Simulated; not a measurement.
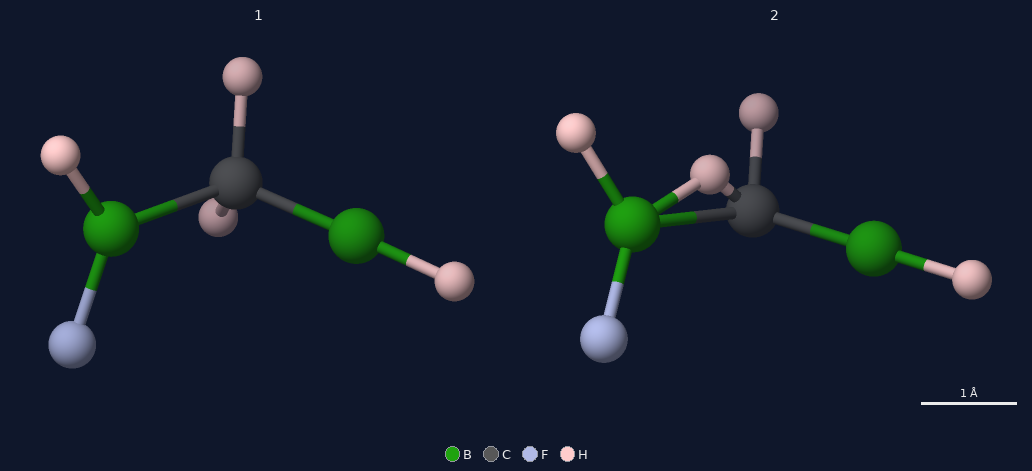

Two geometries of CH4B2F (charge +1), drawn at one scale. One is the start of a relaxation, the other its converged end. A ball-and-stick model, seen at a tilt.

These are results of an electronic-structure code, RKS PBE-D4/def2-SVP, not measurements. Settings: force threshold 0.03 eV/Å; at most 250 steps.

Question: Which one is relaxed?

Answer: Structure 1 is the relaxed one. The atom that moves furthest after the best rigid fit is an H atom (1.20 Å). By element the largest moves are H 1.20 Å, F 0.50 Å, C 0.39 Å, B 0.19 Å. Near-neighbour distances that change, for instance: B–H 1.150 → 2.289 Å, C–H 0.722 → 1.120 Å, B–H 1.176 → 1.198 Å, C–H 1.102 → 1.124 Å. Bonds break: B–H (1.15 → 2.29 Å). Bond angles that change, for instance: B–C–H 37.0° → 109.6°, H–C–H 75.3° → 109.7°, B–C–H 119.2° → 109.2°. The energy falls by 214.1 kcal/mol in 25 accepted moves (31 points after the start). The largest force component goes from 36 to 0.023 eV/Å. The line search rejected the trial steps at points 8, 14, 17, 21, 24, 27 of the run, counted from 0. The forces were under the threshold at step 22 (counted from 0), but the run went on from there.

A run of the calculation behind this (8 atoms in its input) took 36 s (wall time) on 2 threads of Arm Neoverse V1. The command was `dft run in.yaml --threads 2 --pin off --events-out ev --progress --plain --max-ram 4352MiB`. The host was shared, so the time is rough. The program was a development build.
